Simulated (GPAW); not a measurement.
# Calculation of the molecule and its ions, with input and output: Si2H4OF (part 1 of 3)

The run: calculation of the molecule and its ions of Si2H4OF, multiplicity 2, SMILES O[SiH](F)[SiH2]. Method and program: LDA (PW92)/sz(dzp), UKS, scalar-relativistic datasets (GPAW 26.7.0).

The geometry comes from this level: GFN2-xTB.

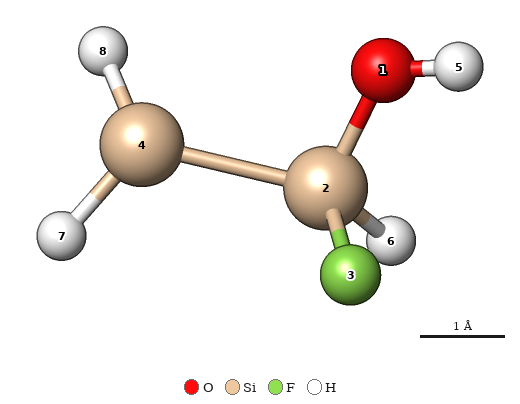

**Figure 1.** The structure (ball-and-stick view, seen at a tilt; atoms are numbered from 1 in the order of the input).

Key numbers:

| quantity | value |
| --- | --- |
| outcome | converged |
| ionisation energy | 9.99 eV |
| hardware | 1 thread of Intel Xeon @ 2.70GHz, 189 GiB of memory available, shared host |
| wall time | 22 s |
| peak memory | 0.46 GiB |

Remarks:

On so coarse a grid the energy depends on the position of the molecule, which gives spurious forces.

Input file (gs_ipea.py):
```python
from ase import Atoms
from gpaw import GPAW

# Set up the molecule
molecule = Atoms(['O', 'Si', 'F', 'Si', 'H', 'H', 'H', 'H'],
    positions=[[  0.146610,   1.010110,  -1.362100],
               [  0.649920,   0.192660,  -0.050950],
               [  1.149050,   1.305760,   1.021270],
               [ -1.268630,  -0.734350,   0.706590],
               [  0.673370,   1.697000,  -1.760340],
               [  1.929120,  -0.459740,  -0.342200],
               [ -1.225900,  -1.439530,   1.994040],
               [ -2.053540,  -1.571910,  -0.206310]])
molecule.center(vacuum=4.5)

energies = {}
for name, charge, unpaired in [('neutral', 0, 1), ('oxidised', 1, 0)]:
    molecule.set_initial_magnetic_moments([unpaired / len(molecule)] * len(molecule))
    gpaw_calc = GPAW(mode='lcao',
                     h=0.25,
                     basis='sz(dzp)',
                     xc='LDA',
                     occupations={'name': 'fermi-dirac', 'width': 0.01, 'fixmagmom': unpaired > 0},
                     maxiter=100,
                     charge=charge,
                     symmetry='off',
                     txt='-')
    molecule.calc = gpaw_calc
    energies[name] = molecule.get_potential_energy()
    print(f'{name:10} {energies[name]:12.5f} eV')

ip = energies['oxidised'] - energies['neutral']
print(f'Vertical IP             {ip:.3f} eV')
```

Launched with:
```bash
python gs_ipea.py
```

Log:
```
__  _  _
 | _ |_)|_||  |
 |__||  | ||/\| - 26.7.0

units:  Angstrom and eV
cores:  1
OpenMP: False

Versions:
  Python: 3.12.14
  ASE:    3.29.0
  Numpy:  2.5.5
  Scipy:  1.18.1
  Libxc:  7.0.0

Input parameters:
  mode=LCAO(),
  basis={'default': 'sz(dzp)'},
  charge=0.0,
  h=0.25,
  maxiter=100,
  occupations=Occupations(name='fermi-dirac', width=0.01, fixmagmom=True),
  symmetry=Symmetry(point_group=False, time_reversal=False),
  xc=XC(name='LDA')
         .-------------------------------.
        /|                               |
       / |                               |
      /  |                               |
     /   |                               |
    /    |                               |
   /     |                               |
  /      |                               |
 *       |                               |
 |       |                               |
 |       |               F               |
 |       |       H                       |
 |       |        Si   Si                |
 |       |     H      O H H              |
 |       |                               |
 |       |                               |
 |       .-------------------------------.
 |      /                               /
 |     /                               /
 |    /                               /
 |   /                               /
 |  /                               /
 | /                               /
 |/                               /
 *-------------------------------*

Atoms  # Å, Bohr magnetons
|   | symbol |        x |        y |        z |    initial magnetic moments |
|---|--------|----------|----------|----------|-----------------------------|
| 0 |      O | 6.700150 | 7.082020 | 4.898240 | ( 0.0000,  0.0000,  0.1250) |
| 1 |     Si | 7.203460 | 6.264570 | 6.209390 | ( 0.0000,  0.0000,  0.1250) |
| 2 |      F | 7.702590 | 7.377670 | 7.281610 | ( 0.0000,  0.0000,  0.1250) |
| 3 |     Si | 5.284910 | 5.337560 | 6.966930 | ( 0.0000,  0.0000,  0.1250) |
| 4 |      H | 7.226910 | 7.768910 | 4.500000 | ( 0.0000,  0.0000,  0.1250) |
| 5 |      H | 8.482660 | 5.612170 | 5.918140 | ( 0.0000,  0.0000,  0.1250) |
| 6 |      H | 5.327640 | 4.632380 | 8.254380 | ( 0.0000,  0.0000,  0.1250) |
| 7 |      H | 4.500000 | 4.500000 | 6.054030 | ( 0.0000,  0.0000,  0.1250) |

Unit cell  # Å
| periodic |         x |         y |         z |   lengths |    angles |
|----------|-----------|-----------|-----------|-----------|-----------|
|       no | 12.982660 |  0.000000 |  0.000000 | 12.982660 | 90.000000 |
|       no |  0.000000 | 12.268910 |  0.000000 | 12.268910 | 90.000000 |
|       no |  0.000000 |  0.000000 | 12.754380 | 12.754380 | 90.000000 |

Number of symmetries: 1
Symmetry operations  # r_c * U_cc + t_c -> r_c
|   | kind |            matrix            |
|---|------|------------------------------|
| 0 |  E   |  1, 0, 0,  0, 1, 0,  0, 0, 1 |

BZ-sampling:
  Number of BZ points: 1
  Number of IBZ points: 1

  Monkhorst-Pack size: [1, 1, 1]
  Monkhorst-Pack shift: [0, 0, 0]

K-points  # in reciprocal-cell coordinates
|   |                                coordinates |     weight |
|---|--------------------------------------------|------------|
| 0 | (  0.00000000,   0.00000000,   0.00000000) | 1.00000000 |

basis functions: 20
Spin-components: 2 (collinear spins)
Bands:           20
Projectors:      32
Spin-degeneracy: 1
Datatype:        <class 'float'>

  Storage: CPU
  Wave functions: 6_400 bytes (6_400 per core)

Parallelization:
  kpt:    1
  domain: 1
  band:   1

Density:
  Valence electrons: 25.0
  Components: 2
  Grid points: [52 48 52]
  Charge: 0.0  # |e|

Potential:
  Grid points: [52 48 52]

species:
  O:
    name:    Oxygen
    Z:       8.0
    valence: 6
    core:    2
    charge:  0.0  # [|e|]
    file:    O.LDA.gz
    compensation charges:
      type: gauss
      rc: 0.21  # [Å]
      lmax: 2
    cutoffs:
      filter: 1.17  # [Å]
      core: 0.83  # [Å]
    projectors
    | kind |    occ | energy [eV] | rcut [Å] |
    |------|--------|-------------|----------|
    |   2s |  2.000 |     -23.752 |    0.688 |
    |   2p |  4.000 |      -9.195 |    0.598 |
    |    s |        |       3.459 |    0.688 |
    |    p |        |      18.016 |    0.598 |
    |    d |        |       0.000 |    0.619 |

    LCAO basis set for O:
      Name: sz(dzp)
      File: O.dzp.basis.gz
      Number of radial functions: 2
      Number of spherical harmonics: 4
        l=0, rc=4.3438 Bohr: 2s-sz confined orbital
        l=1, rc=5.3906 Bohr: 2p-sz confined orbital
      Number of RI-basis functions 0

  Si:
    name:    Silicon
    Z:       14.0
    valence: 4
    core:    10
    charge:  0.0  # [|e|]
    file:    Si.LDA.gz
    compensation charges:
      type: gauss
      rc: 0.33  # [Å]
      lmax: 2
    cutoffs:
      filter: 1.86  # [Å]
      core: 2.06  # [Å]
    projectors
    | kind |    occ | energy [eV] | rcut [Å] |
    |------|--------|-------------|----------|
    |   3s |  2.000 |     -10.878 |    1.058 |
    |   3p |  2.000 |      -4.162 |    1.058 |
    |    s |        |      16.334 |    1.058 |
    |    p |        |      23.049 |    1.058 |
    |    d |        |       0.000 |    1.058 |

    LCAO basis set for Si:
      Name: sz(dzp)
      File: Si.dzp.basis.gz
      Number of radial functions: 2
      Number of spherical harmonics: 4
        l=0, rc=6.8594 Bohr: 3s-sz confined orbital
        l=1, rc=9.0625 Bohr: 3p-sz confined orbital
      Number of RI-basis functions 0

  F:
    name:    Fluorine
    Z:       9.0
    valence: 7
    core:    2
    charge:  0.0  # [|e|]
    file:    F.LDA.gz
    compensation charges:
      type: gauss
      rc: 0.20  # [Å]
      lmax: 2
    cutoffs:
      filter: 1.14  # [Å]
      core: 0.74  # [Å]
    projectors
    | kind |    occ | energy [eV] | rcut [Å] |
    |------|--------|-------------|----------|
    |   2s |  2.000 |     -29.647 |    0.635 |
    |   2p |  5.000 |     -11.293 |    0.635 |
    |    s |        |      -2.435 |    0.635 |
    |    p |        |      15.918 |    0.635 |
    |    d |        |       0.000 |    0.635 |

    LCAO basis set for F:
      Name: sz(dzp)
      File: F.dzp.basis.gz
      Number of radial functions: 2
      Number of spherical harmonics: 4
        l=0, rc=3.8594 Bohr: 2s-sz confined orbital
        l=1, rc=4.8750 Bohr: 2p-sz confined orbital
      Number of RI-basis functions 0

  H:
    name:    Hydrogen
    Z:       1.0
    valence: 1
    core:    0
    charge:  0.0  # [|e|]
    file:    H.LDA.gz
    compensation charges:
      type: gauss
      rc: 0.15  # [Å]
      lmax: 2
    cutoffs:
      filter: 0.85  # [Å]
      core: 0.53  # [Å]
    projectors
    | kind |    occ | energy [eV] | rcut [Å] |
    |------|--------|-------------|----------|
    |   1s |  1.000 |      -6.353 |    0.476 |
    |    s |        |      20.858 |    0.476 |
    |    p |        |       0.000 |    0.476 |

    LCAO basis set for H:
      Name: sz(dzp)
      File: H.dzp.basis.gz
      Number of radial functions: 1
      Number of spherical harmonics: 1
        l=0, rc=6.4219 Bohr: 1s-sz confined orbital
      Number of RI-basis functions 0

Reference energy: -20492.809060  # eV

eigensolver:
  <gpaw.new.lcao.eigensolver.LCAOEigensolver object at 0x7faf87070980>
density mixing:
  MSR1-Mixer
  Pratt-step length: 0.05
  Maximum mixing coefficient: 0.75
  Old densities: 10
  SVD Regularization: 0.005
  Good broyden scale: 1.0
  Trust region scale: 1.0
  Backstep threshold: 4.0
  History deletion threshold: 6.0
  Fourier metric: weight=20.0, sigma=0.015

occupation numbers:
  Fixed magnetic moment: 1.000
  Fermi-Dirac:
    width: 0.0100  # eV

FastPoissonSolver using
    Stencil: 6*3+1=19 point O(h^6) finite-difference Laplacian
    FFT axes: []
    FST axes: [np.int64(1), np.int64(0), np.int64(2)]

xc functional:
  name: None
interpolation: tri-quintic # 5. degree polynomial

         .-------------------------------.
        /|                               |
       / |                               |
      /  |                               |
     /   |                               |
    /    |                               |
   /     |                               |
  /      |                               |
 *       |                               |
 |       |                               |
 |       |               F               |
 |       |       H                       |
 |       |        Si   Si                |
 |       |     H      O H H              |
 |       |                               |
 |       |                               |
 |       .-------------------------------.
 |      /                               /
 |     /                               /
 |    /                               /
 |   /                               /
 |  /                               /
 | /                               /
 |/                               /
 *-------------------------------*

Atoms  # Å, Bohr magnetons
|   | symbol |        x |        y |        z |    initial magnetic moments |
|---|--------|----------|----------|----------|-----------------------------|
| 0 |      O | 6.700150 | 7.082020 | 4.898240 | ( 0.0000,  0.0000,  0.1250) |
| 1 |     Si | 7.203460 | 6.264570 | 6.209390 | ( 0.0000,  0.0000,  0.1250) |
| 2 |      F | 7.702590 | 7.377670 | 7.281610 | ( 0.0000,  0.0000,  0.1250) |
| 3 |     Si | 5.284910 | 5.337560 | 6.966930 | ( 0.0000,  0.0000,  0.1250) |
| 4 |      H | 7.226910 | 7.768910 | 4.500000 | ( 0.0000,  0.0000,  0.1250) |
| 5 |      H | 8.482660 | 5.612170 | 5.918140 | ( 0.0000,  0.0000,  0.1250) |
| 6 |      H | 5.327640 | 4.632380 | 8.254380 | ( 0.0000,  0.0000,  0.1250) |
| 7 |      H | 4.500000 | 4.500000 | 6.054030 | ( 0.0000,  0.0000,  0.1250) |

Unit cell  # Å
| periodic |         x |         y |         z |   lengths |    angles |
|----------|-----------|-----------|-----------|-----------|-----------|
|       no | 12.982660 |  0.000000 |  0.000000 | 12.982660 | 90.000000 |
|       no |  0.000000 | 12.268910 |  0.000000 | 12.268910 | 90.000000 |
|       no |  0.000000 |  0.000000 | 12.754380 | 12.754380 | 90.000000 |

Number of symmetries: 1
Symmetry operations  # r_c * U_cc + t_c -> r_c
|   | kind |            matrix            |
|---|------|------------------------------|
| 0 |  E   |  1, 0, 0,  0, 1, 0,  0, 0, 1 |

BZ-sampling:
  Number of BZ points: 1
  Number of IBZ points: 1

  Monkhorst-Pack size: [1, 1, 1]
  Monkhorst-Pack shift: [0, 0, 0]

K-points  # in reciprocal-cell coordinates
|   |                                coordinates |     weight |
|---|--------------------------------------------|------------|
| 0 | (  0.00000000,   0.00000000,   0.00000000) | 1.00000000 |

basis functions: 20
Spin-components: 2 (collinear spins)
Bands:           20
Projectors:      32
Spin-degeneracy: 1
Datatype:        <class 'float'>

  Storage: CPU
  Wave functions: 6_400 bytes (6_400 per core)

Parallelization:
  kpt:    1
  domain: 1
  band:   1

Density:
  Valence electrons: 25.0
  Components: 2
  Grid points: [52 48 52]
  Charge: 0.0  # |e|

Potential:
  Grid points: [52 48 52]

species:
  O:
    name:    Oxygen
    Z:       8.0
    valence: 6
    core:    2
    charge:  0.0  # [|e|]
    file:    O.LDA.gz
    compensation charges:
      type: gauss
      rc: 0.21  # [Å]
      lmax: 2
    cutoffs:
      filter: 1.17  # [Å]
      core: 0.83  # [Å]
    projectors
    | kind |    occ | energy [eV] | rcut [Å] |
    |------|--------|-------------|----------|
    |   2s |  2.000 |     -23.752 |    0.688 |
    |   2p |  4.000 |      -9.195 |    0.598 |
    |    s |        |       3.459 |    0.688 |
    |    p |        |      18.016 |    0.598 |
    |    d |        |       0.000 |    0.619 |

    LCAO basis set for O:
      Name: sz(dzp)
      File: O.dzp.basis.gz
      Number of radial functions: 2
      Number of spherical harmonics: 4
        l=0, rc=4.3438 Bohr: 2s-sz confined orbital
        l=1, rc=5.3906 Bohr: 2p-sz confined orbital
      Number of RI-basis functions 0

  Si:
    name:    Silicon
    Z:       14.0
    valence: 4
    core:    10
    charge:  0.0  # [|e|]
    file:    Si.LDA.gz
    compensation charges:
      type: gauss
      rc: 0.33  # [Å]
      lmax: 2
    cutoffs:
      filter: 1.86  # [Å]
      core: 2.06  # [Å]
    projectors
    | kind |    occ | energy [eV] | rcut [Å] |
    |------|--------|-------------|----------|
    |   3s |  2.000 |     -10.878 |    1.058 |
    |   3p |  2.000 |      -4.162 |    1.058 |
    |    s |        |      16.334 |    1.058 |
    |    p |        |      23.049 |    1.058 |
    |    d |        |       0.000 |    1.058 |

    LCAO basis set for Si:
      Name: sz(dzp)
      File: Si.dzp.basis.gz
      Number of radial functions: 2
      Number of spherical harmonics: 4
        l=0, rc=6.8594 Bohr: 3s-sz confined orbital
        l=1, rc=9.0625 Bohr: 3p-sz confined orbital
      Number of RI-basis functions 0

  F:
    name:    Fluorine
    Z:       9.0
    valence: 7
    core:    2
    charge:  0.0  # [|e|]
    file:    F.LDA.gz
    compensation charges:
      type: gauss
      rc: 0.20  # [Å]
      lmax: 2
    cutoffs:
      filter: 1.14  # [Å]
      core: 0.74  # [Å]
    projectors
    | kind |    occ | energy [eV] | rcut [Å] |
    |------|--------|-------------|----------|
    |   2s |  2.000 |     -29.647 |    0.635 |
    |   2p |  5.000 |     -11.293 |    0.635 |
    |    s |        |      -2.435 |    0.635 |
    |    p |        |      15.918 |    0.635 |
    |    d |        |       0.000 |    0.635 |

    LCAO basis set for F:
      Name: sz(dzp)
      File: F.dzp.basis.gz
      Number of radial functions: 2
      Number of spherical harmonics: 4
        l=0, rc=3.8594 Bohr: 2s-sz confined orbital
        l=1, rc=4.8750 Bohr: 2p-sz confined orbital
      Number of RI-basis functions 0

  H:
    name:    Hydrogen
    Z:       1.0
    valence: 1
    core:    0
    charge:  0.0  # [|e|]
    file:    H.LDA.gz
    compensation charges:
      type: gauss
      rc: 0.15  # [Å]
      lmax: 2
    cutoffs:
      filter: 0.85  # [Å]
      core: 0.53  # [Å]
    projectors
    | kind |    occ | energy [eV] | rcut [Å] |
    |------|--------|-------------|----------|
    |   1s |  1.000 |      -6.353 |    0.476 |
    |    s |        |      20.858 |    0.476 |
    |    p |        |       0.000 |    0.476 |

    LCAO basis set for H:
      Name: sz(dzp)
      File: H.dzp.basis.gz
      Number of radial functions: 1
      Number of spherical harmonics: 1
        l=0, rc=6.4219 Bohr: 1s-sz confined orbital
      Number of RI-basis functions 0

Reference energy: -20492.809060  # eV

eigensolver:
  <gpaw.new.lcao.eigensolver.LCAOEigensolver object at 0x7faf84f29ac0>
density mixing:
  MSR1-Mixer
  Pratt-step length: 0.05
  Maximum mixing coefficient: 0.75
  Old densities: 10
  SVD Regularization: 0.005
  Good broyden scale: 1.0
  Trust region scale: 1.0
  Backstep threshold: 4.0
  History deletion threshold: 6.0
  Fourier metric: weight=20.0, sigma=0.015

occupation numbers:
  Fixed magnetic moment: 1.000
  Fermi-Dirac:
    width: 0.0100  # eV

FastPoissonSolver using
    Stencil: 6*3+1=19 point O(h^6) finite-difference Laplacian
    FFT axes: []
    FST axes: [np.int64(1), np.int64(0), np.int64(2)]

xc functional:
  name: None
interpolation: tri-quintic # 5. degree polynomial

Initialization done in: 3.867 s

convergence criteria:
- Maximum [total energy] change in last 3 cyles: 0.0005 eV / valence electron
- Maximum integral of absolute [dens]ity change: 0.0001 electrons / valence electron
- Maximum integral of absolute [eigenst]ate change: 4e-08 eV^2 / valence electron
maximum number of iterations: 100

SCF iterations
|iter     |     time |      energy | eigst |  dens |  magmom |
|---------|----------|-------------|-------|-------|---------|
|iter:   1| 00:00:04 |  -28.748504 |      c|       |  +0.9996|
|iter:   2| 00:00:05 |  -28.091173 |      c| -0.70 |  +0.9996|
|iter:   3| 00:00:05 |  -25.156196 |      c| -0.73 |  +0.9999|
|iter:   4| 00:00:06 |  -25.106396 |      c| -1.36 |  +1.0000|
|iter:   5| 00:00:06 |  -25.100911 |      c| -1.67 |  +1.0000|
|iter:   6| 00:00:07 |  -25.101087c|      c| -2.26 |  +1.0000|
|iter:   7| 00:00:08 |  -25.101172c|      c| -2.71 |  +1.0000|
|iter:   8| 00:00:08 |  -25.101204c|      c| -3.05 |  +1.0000|
|iter:   9| 00:00:09 |  -25.101207c|      c| -3.58 |  +1.0000|
|iter:  10| 00:00:10 |  -25.101208c|      c| -4.07c|  +1.0000|
```
